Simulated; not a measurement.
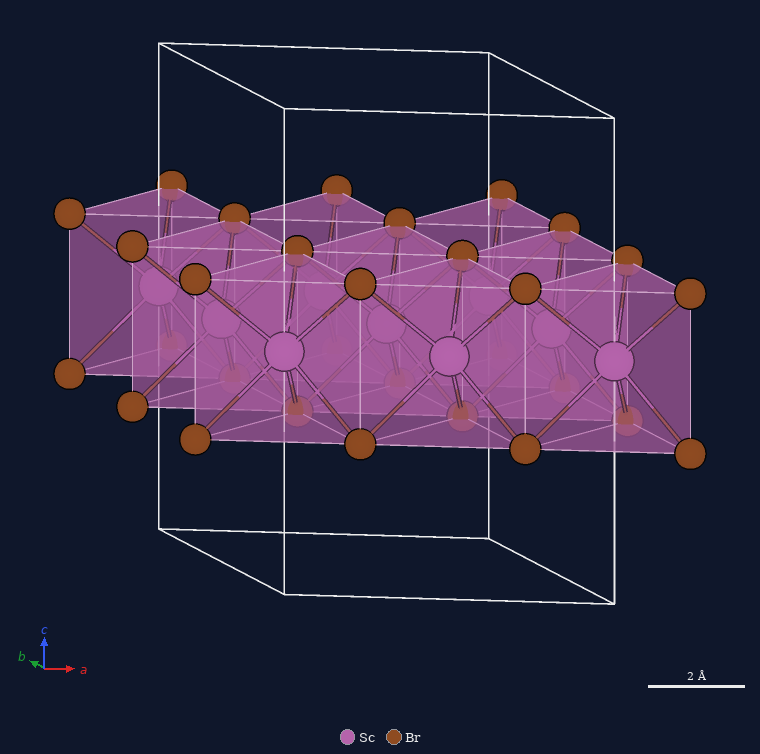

The structure (polyhedral view of the 2 × 2 repeat of the cell, with the vacuum cut short, seen slightly off an axis; polyhedra are completed across the faces of the cell).

**ScBr2: single-point calculation (part 1 of 2)**

System: ScBr2 (slab, 3 atoms in the cell).
Method: DFT, r2SCAN, plane waves, PAW, no spin polarisation.

Figures and captions count atoms from 1; the log counts them from 0 in places.

### The input
```yaml
crystal:
  lattice:
    - [3.4989704529, 0.0, 0.0]
    - [-1.7494852264, 3.0301972993, 0.0]
    - [0.0, 0.0, 19.4439]
  atoms:
    - { symbol: Sc, position: [0.0, 0.0, 0.5] }
    - { symbol: Br, position: [0.3333333333, 0.6666666667, 0.5885597664] }
    - { symbol: Br, position: [0.3333333333, 0.6666666667, 0.4114402336] }
kpoints:
  mp_grid: { grid: [12, 12, 1] }
  band_path:
    path:
      - [0.0, 0.0, 0.0]
      - [0.5, 0.0, 0.0]
      - [0.3333333333, 0.3333333333, 0.0]
      - [0.0, 0.0, 0.0]
      - [0.0, 0.0, 0.5]
      - [0.5, 0.0, 0.5]
      - [0.3333333333, 0.3333333333, 0.5]
      - [0.0, 0.0, 0.5]
      - [0.5, 0.0, 0.5]
    npoints: 8
scf:
  occupations: { method: fermi_dirac, width: 0.03 }
hamiltonian:
  xc: r2scan
  pseudopotentials: { kind: paw }
output:
  forces: true
  stress: true
  eigenvalues: true
  write_density: true
  write_potential: true
  elf: true
  volumetric_format: npy
efield:
  axis: 3
  amplitude: 0
  dipole_correction: true
basis:
  ecutwfc: "700 eV"
accuracy: medium
```

Run on 2 threads of Arm Neoverse V2, 24 GiB of memory available, shared host.

Command:
```bash
dft run input.yaml --threads 2 --pin off --max-ram 4096MiB --backend cpu --events-out ev --progress --plain --runs-dir out
```

### The program's output
```
Engine: dft, aarch64-unknown-linux-gnu
Pseudopotentials: kind: paw
Pseudopotential: Sc, paw, valence charge 11, recommended cutoff 500 eV (meta_gga), Sc.paw
Pseudopotential: Br, paw, valence charge 7, recommended cutoff 500 eV (meta_gga), Br.paw
Functional definition: r2SCAN
  parameter k0 = 0.174
  parameter k1 = 0.065
  parameter a1 = 4.9479
  exchange = r2scan_x(k0 = k0, k1 = k1, a1 = a1)
  correlation = r2scan_c
Crystal: 3 atoms, lattice volume = 206.155 Å³
Basis set: ecut = 700 eV, 8645 PW (Γ), exchange–correlation on 128×128×720 points (64 copies of the dense FFT grid, shifted against one another)
Bands: 17, of which v1, the nominal top of the filled ones, is band 13 counted from 1 (12 counted from 0)
Symmetry: 6 space group operations
k-points: 19 of 144 (time reversal used)
Non-local potential: Sc, projectors of the file, l = 0: 3, l = 1: 2, l = 2: 3, l = 3: 1
Non-local potential: Br, projectors of the file, l = 0: 2, l = 1: 2, l = 2: 2
PAW form: soft (Blöchl's): semilocal exchange-correlation on the pseudo side does not see the compensation charge
PAW frozen core: Sc, regenerated for the run's functional (the file was generated under x = pbe(κ = 0.804, μ = 0.2195149727645171), c = pbe(β = 0.06672455060314922))
PAW frozen core: Br, regenerated for the run's functional (the file was generated under x = pbe(κ = 0.804, μ = 0.2195149727645171), c = pbe(β = 0.06672455060314922))
PAW one-centre angular grid: Sc, 590 points (default); XC on 160 Gauss nodes
PAW one-centre angular grid: Br, 302 points (default); XC on 160 Gauss nodes
Initial density: superposition of atomic densities (neutral atoms: chi_scale 0, normalization atom), corrected by the library's trained network
Initial wavefunctions: pseudopotential atomic-orbital guess
Functional: x = r2scan, c = r2scan; τ floored in thin density (d = 2e-4 eV/Å³)
SCF iter   1: F=—  HF=-7731.241367 eV  |F-HF|=—  |Δ(HF+E_count)|=         —  Δρ=6.84e-3  dr2=2.28e-1  dr2_τ=1.73e-2  ethr=1.77e-3  p=0.000 e·Å  D=5.46e-15 V/Å  ΔV_dip=-0.00 eV  dr2_dipole=2.32e-9  V_vac-E_F(+/−)=3.24/3.24 eV  ⟨swp⟩=9.4  Hψ=2245  notcnv=0
efield: sawtooth ramp at fractional position 0.9500 (placed from the atoms, in the widest stretch of the axis that holds none; the zero of the levels goes with the place), width 0.1000; the density the first Hamiltonian is built on has a dipole p = 0.000 e·Å; the dipole correction subtracts the counter field D = 5.46e-15 V/Å, which shifts the + side's vacuum level by -0.00 eV against the − side's; the planar-averaged density in the ramp window peaks in size at 1.0e-5 e/Å³
preconditioner: auto → LDOS  [metal: Δε(μ)=0.021 eV  Ē_g=7.488 eV  σ=0.030 eV  W_gap=0.17  n_scr=10 (ndim 8)  ℏωp=9.3 eV  f_vac=0.637  D(μ)=4.64/eV (n_scr^D=12)  β→1.0]
SCF iter   2: F=—  HF=-7731.258240 eV  |F-HF|=—  |Δ(HF+E_count)|=   1.69e-2  Δρ=3.50e-3  dr2=3.99e-2  dr2_τ=1.25e-3  ethr=9.13e-4  p=0.000 e·Å  D=5.59e-6 V/Å  ΔV_dip=-0.00 eV  dr2_dipole=4.03e-10  V_vac-E_F(+/−)=3.70/3.70 eV  ⟨swp⟩=2.8  Hψ=739  notcnv=0
SCF iter   3: F=—  HF=-7731.276606 eV  |F-HF|=—  |Δ(HF+E_count)|=   1.84e-2  Δρ=2.10e-3  dr2=2.50e-2  dr2_τ=1.64e-4  ethr=1.59e-4  p=0.000 e·Å  D=1.53e-6 V/Å  ΔV_dip=-0.00 eV  dr2_dipole=5.10e-13  V_vac-E_F(+/−)=3.72/3.72 eV  ⟨swp⟩=2.0  Hψ=525  notcnv=0
SCF iter   4: F=—  HF=-7731.275535 eV  |F-HF|=—  |Δ(HF+E_count)|=   1.07e-3  Δρ=7.35e-4  dr2=1.55e-3  dr2_τ=3.00e-5  ethr=1.00e-4  p=0.000 e·Å  D=4.15e-6 V/Å  ΔV_dip=-0.00 eV  dr2_dipole=2.95e-10  V_vac-E_F(+/−)=3.88/3.88 eV  ⟨swp⟩=2.2  Hψ=534  notcnv=0
SCF iter   5: F=—  HF=-7731.275832 eV  |F-HF|=—  |Δ(HF+E_count)|=   2.97e-4  Δρ=3.39e-4  dr2=2.70e-4  dr2_τ=9.93e-6  ethr=6.18e-6  p=0.000 e·Å  D=3.70e-7 V/Å  ΔV_dip=-0.00 eV  dr2_dipole=4.46e-13  V_vac-E_F(+/−)=3.85/3.85 eV  ⟨swp⟩=2.2  Hψ=631  notcnv=0
SCF iter   6: F=—  HF=-7731.275992 eV  |F-HF|=—  |Δ(HF+E_count)|=   1.60e-4  Δρ=1.45e-4  dr2=3.43e-5  dr2_τ=7.72e-7  ethr=1.08e-6  p=0.000 e·Å  D=7.00e-7 V/Å  ΔV_dip=-0.00 eV  dr2_dipole=6.53e-12  V_vac-E_F(+/−)=3.85/3.85 eV  ⟨swp⟩=2.0  Hψ=448  notcnv=0
SCF iter   7: F=—  HF=-7731.276121 eV  |F-HF|=—  |Δ(HF+E_count)|=   1.29e-4  Δρ=4.94e-5  dr2=3.40e-6  dr2_τ=1.04e-7  ethr=1.37e-7  p=-0.000 e·Å  D=-2.88e-7 V/Å  ΔV_dip=0.00 eV  dr2_dipole=6.61e-13  V_vac-E_F(+/−)=3.85/3.85 eV  ⟨swp⟩=2.1  Hψ=451  notcnv=0
SCF iter   8: F=—  HF=-7731.276129 eV  |F-HF|=—  |Δ(HF+E_count)|=   7.64e-6  Δρ=9.89e-6  dr2=1.53e-7  dr2_τ=9.55e-9  ethr=1.36e-8  p=0.000 e·Å  D=4.69e-7 V/Å  ΔV_dip=-0.00 eV  dr2_dipole=4.09e-12  V_vac-E_F(+/−)=3.85/3.85 eV  ⟨swp⟩=2.4  Hψ=524  notcnv=0
SCF iter   9: F=-7731.276129 eV  HF=-7731.276129 eV  |F-HF|=3.69e-8  |Δ(HF+E_count)|=   2.88e-7  Δρ=1.99e-6  dr2=4.26e-9  dr2_τ=2.69e-10  ethr=4.00e-10  p=-0.000 e·Å  D=-2.45e-7 V/Å  ΔV_dip=0.00 eV  dr2_dipole=1.10e-12  V_vac-E_F(+/−)=3.85/3.85 eV  ⟨swp⟩=12.5  Hψ=2859  notcnv=0
SCF 1 converged in 9 iterations: F = -7731.276129 eV  dr2 = 4.26e-9
  greatest PAW one-centre occupation: 0.999 electrons in one spin orbital (limit 2), on the Sc atom at site 0 (counted from 0), in its partial waves of l = 1
NSCF: frozen V_eff on 65 k-points
efield: sawtooth ramp at fractional position 0.9500 (kept from the solve that this one continues, or follows in the run), width 0.1000; the density the first Hamiltonian is built on has a dipole p = -0.000 e·Å; the dipole correction subtracts the counter field D = -2.45e-7 V/Å, which shifts the + side's vacuum level by +0.00 eV against the − side's; the planar-averaged density in the ramp window peaks in size at 7.9e-8 e/Å³
WARN: The output density's exchange-correlation potential varies sharply where the density is thin. Do not read a vacuum level from v_tot or v_xc, or from such a field of the output density. On a cell that repeats whose density bears no net charge and no dipole along the vacuum's axis use v_es (v_loc + v_h of the components); under efield.dipole_correction with no amplitude use v_es + v_field, which holds any external_charges[].barrier, or the levels of the report's work_function block, which leave it out; under a non-zero efield.amplitude the vacuum is tilted and has no level; on a cell that repeats and bears such a dipole with no correction it is tilted too, and efield.dipole_correction with no amplitude gives each side of its ramp a level where efield: is served; in a cell that repeats whose density bears a net charge (total_charge, or a fill off its count) it is curved and has none; of a slab under crystal.periodic whose density bears no net charge use v_es, which has a level on each side, short of where the two are joined; of another it falls or rises all the way out and has none; of a slab beside external_charges read slab_vacuum_level instead, which it has where they leave it neutral. The grid or the basis barely resolves most such structure, and the values can differ between equally converged runs; as a rule a tighter scf.convergence.dr2_threshold does not remove it. Where the density itself ripples (under the LDA too) a higher basis.ecutwfc lessens it. The files hold the spikes' plane waves up to the density's cutoff. Files: v_tot_of_output_density and the like, and their columns of v_z.tsv (output.write_potential); v_xc_of_output_density and the like, and their columns of v_comp_z.tsv (output.write_potential_components). Measured: with its Gaussian average of σ = 0.25 Å subtracted twice, the exchange-correlation potential is over 0.1 eV at 54 of the grid points where the equally averaged density (valence and model cores) is under 1e-3 e/Å³, and 0.194 eV at the most among them, at an averaged density of 4.7e-9 e/Å³. The input density's (outcome.potential() and, of a run that writes arrays, v_tot and v_xc) is over 0.1 eV, so measured, at 321 points of its own thin density, 0.255 eV at the most. See output.write_potential in the manual, Limitations
SCF converged after 9 iterations
Free energy (F): -7731.276129 eV
Harris-Foulkes:  -7731.276129 eV  (|F-HF|=3.69e-8)
Internal energy: -7731.263689 eV  (E = F + TS)
E sigma→0 (E₀):  -7731.269909 eV
Entropy (-TS):   -0.012440 eV (-4.147 meV/atom)
Fermi energy:    0.409473 eV
Dipole field:    D = 0.000001 V/Å  (p = 0.000001 e·Å, saw-weighted, corrected)
Work function:   Φ+ = 3.8505 eV   Φ− = 3.8505 eV
Levels:          The Fermi level and band energies are counted from a zero that moves with the ramp; work functions are not
--- Per-component energies (eV) ---
  E_band       = -407.463992
  E_kinetic    = 536.334587
  E_local      = -10984.114253  (includes V_loc(G=0)·N_el)
  E_nonlocal   = 222.742730
  E_hartree    = 5157.779217
  E_xc         = -605.242352
  E_vxc        = -375.265720  (∫ρ·V_xc dr)
  E_paw        = -5504.967125  (= ΣΔE_a)
  E_vpaw       = -143.560486  (= ΣTr[D̂ρ^β])
  E_aug_tail   = 0.000000  (compensation charges beyond the density's cutoff)
  E_vtau       = 20.840350  (kinetic-family band-sum trace: ∫τ·v_τ [+ j·A + Jᵃ·Aᵃ] dr)
  E_efield     = 0.000000  (sawtooth field / dipole correction)
  E_vefield    = 0.000000  (∫n·V_field dr)
  E_ewald      = 3446.758387
  E_core_change = -0.554879  (= ΣΔE_core)
  E_smearing   = -0.012440  (= −TS)
  E_closure    = -0.000000  (closes the sum)
  Σ components = -7731.276129   (vs F -7731.276129, Δ=0.00e0)
--- Forces (eV/Å), atoms counted from 1 ---
  atom   1  Sc     0.00000000     0.00000000     0.00000050
  atom   2  Br     0.00000000     0.00000000     0.45713604
  atom   3  Br    -0.00000000     0.00000000    -0.45713646
  max |Σ_I F_I| component: 7.91e-8 eV/Å
--- Stress (GPa, compression-positive) ---
        2.746118       0.000000      -0.000000
        0.000000       2.746118       0.000000
       -0.000000       0.000000       1.223462
  P = ⅓ Tr σ = 2.2386 GPa (22.386 kbar)
--- Band table (eV; the first three rows and the last of 19) ---
  k-point 0: bands = ["-51.8846", "-29.6664", "-29.4819", "-29.4819", "-17.7422", "-17.2175", "-6.6538", "-4.3557", "-3.3641", "-3.3641", "-3.0095", "-3.0095", "0.8229", "2.1617", "2.1617", "2.5175", "2.5175"]
  k-point 1: bands = ["-51.8834", "-29.6624", "-29.4961", "-29.4849", "-17.6888", "-17.1867", "-6.5800", "-4.3611", "-3.6932", "-3.3846", "-3.2625", "-3.1042", "0.7991", "2.0897", "2.1899", "2.4858", "2.6102"]
  k-point 2: bands = ["-51.8798", "-29.6515", "-29.5346", "-29.4929", "-17.5394", "-17.1003", "-6.3754", "-4.4669", "-4.4366", "-3.8285", "-3.4434", "-3.3438", "0.6601", "2.0475", "2.2927", "2.5076", "2.8334"]
  k-point 18: bands = ["-51.8629", "-29.6424", "-29.6036", "-29.5994", "-16.7396", "-16.6286", "-5.9321", "-5.9117", "-5.7148", "-5.3730", "-5.1781", "-4.0568", "0.9357", "2.5172", "2.9159", "3.2993", "3.7751"]
```

The run behind this (3 atoms in its input) took 25 s of wall time on 2 threads of Arm Neoverse V2. The machine was shared with other jobs. The program was a development build.
